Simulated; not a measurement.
# AsP: electron bands

Two layers of AsP, a = 3.429 Å in the plane. The plot shows bands taken from a PBE calculation by the program (a plane-wave cutoff of 420 eV and 6 × 6 × 1 k-points). Dots are the computed points. Zero is the top of the valence band.

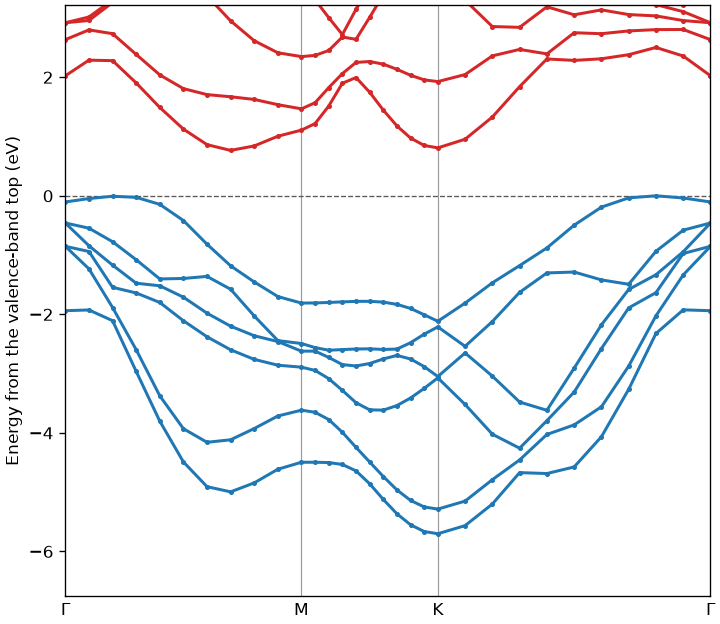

## Read from the plot

1. Where on the path is the highest filled state?
2. Where is the bottom of the conduction band?
3. Is the gap on this path direct, and how large is it?

## Answers

1. Between Γ and K (about 20 % of the way from Γ). Another maximum, between Γ and M (about 20 % of the way from Γ), lies only 8 meV lower.
2. Between M and Γ (about 30 % of the way from M).
3. Indirect, 0.77 eV; the smallest vertical gap is 1.54 eV.

PBE as a rule gives too small a gap, so the measured one is probably larger. Spin–orbit coupling isn't included.

The run (SCF and bands, PBE, AsP, 4 atoms, k-mesh 6×6×1, cutoff 420 eV) took 4.7 s on 4 threads of Arm Neoverse V1, shared host.
